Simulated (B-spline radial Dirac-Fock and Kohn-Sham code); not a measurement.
Atomic Ra, O5 (5d5/2) edge at 68.0 eV. The calculation used the first Born approximation on oscillator strengths in a Dirac–Hartree–Slater potential with a Latter tail, continuum alone (no white lines or fine structure) (a B-spline radial atomic code).

A figure with this caption is to be made: «Energy-differential cross section of an inner-shell edge in electron energy loss, for the beam voltage and collection angle in the key.» What will it show?

The spectrum shows a saw-tooth edge that is largest at threshold: 100000 b/eV just above threshold, 100000 b/eV at most and 43 b/eV 300 eV higher, for 80 kV, 50 mrad. Integrated over the first 100 eV that is 506000 b. For 120 kV, 5 mrad the peak is 58000 b/eV. For 200 kV, 5 mrad the peak is 48000 b/eV.

The computed plot:

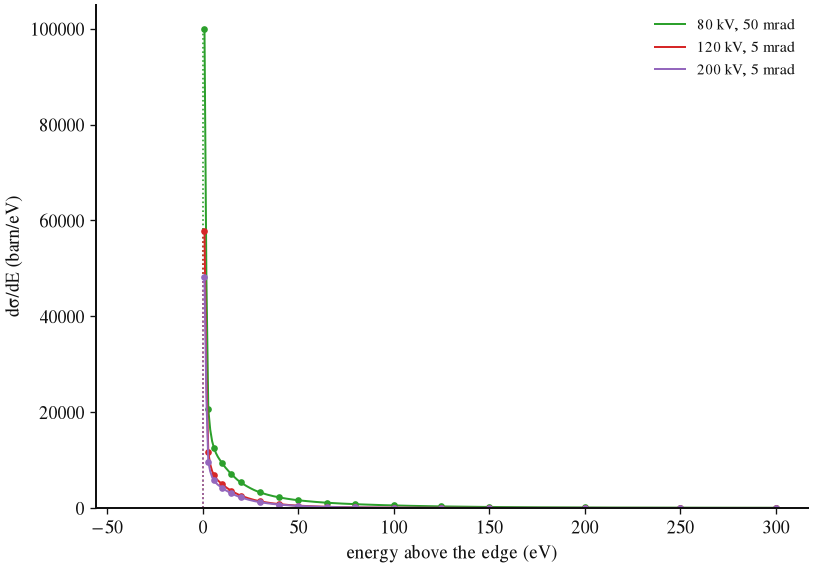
